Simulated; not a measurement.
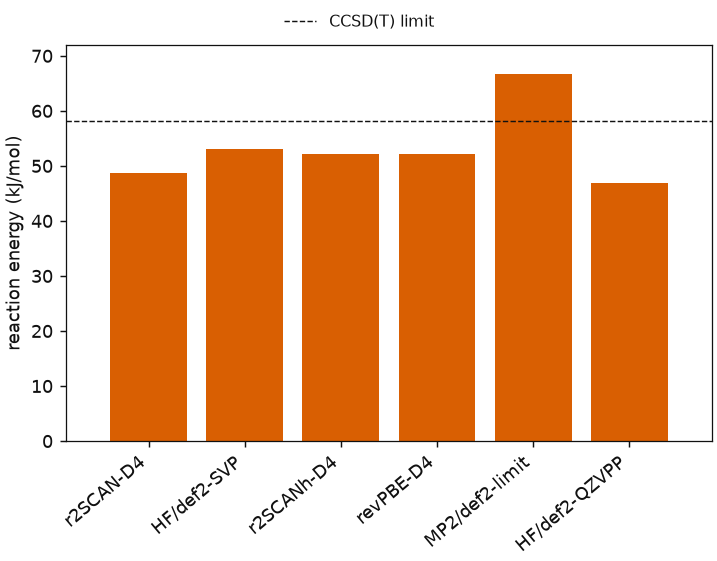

Electronic reaction energy of SnBrCl₂F ([F][Sn]([Cl])([Cl])[Br]) + HF (F) → SnCl₂F₂ ([F][Sn]([F])([Cl])[Cl]) + HBr (Br) (SMILES in brackets) at several levels (functionals in def2-TZVPP unless a basis is named), isolated molecules at PBE0-D4 triple-zeta geometries, minima by their frequencies, no zero-point or thermal terms. The line is frozen-core CCSD(T) at the basis limit (MP2 extrapolated from triple and quadruple zeta, plus CCSD(T) less MP2 in a smaller set). The distance of HF/def2-SVP to the limit includes basis error. Core potentials past Kr. The limit lies 6.4 kJ/mol from CCSD(T)/def2-TZVPP, so the line itself is uncertain by a part of that.

Question: What do zero-point energy and temperature add?

Answer: Zero-point change −5.7 kJ/mol; at 298.15 K and 1 bar the CCSD(T) limit plus thermal terms gives an enthalpy of reaction of 50.9 and a free energy of 51.9 kJ/mol (harmonic PBE0-D4 modes, ideal gas).

Question: Give the values.

Answer:
```
         level  kJ/mol  less CCSD(T) limit
     r2SCAN-D4    48.7                −9.4
   HF/def2-SVP    53.2                −4.9
    r2SCANh-D4    52.1                −6.0
     revPBE-D4    52.1                −6.0
MP2/def2-limit    66.6                 8.5
 HF/def2-QZVPP    46.9               −11.2
 CCSD(T) limit    58.1                 0.0
```

Caveats: no scalar relativity up to krypton; outer-core shells are correlated without core-valence functions, which makes the correlated values less sure; spin-orbit coupling is left out, and with Sn it can shift these values.
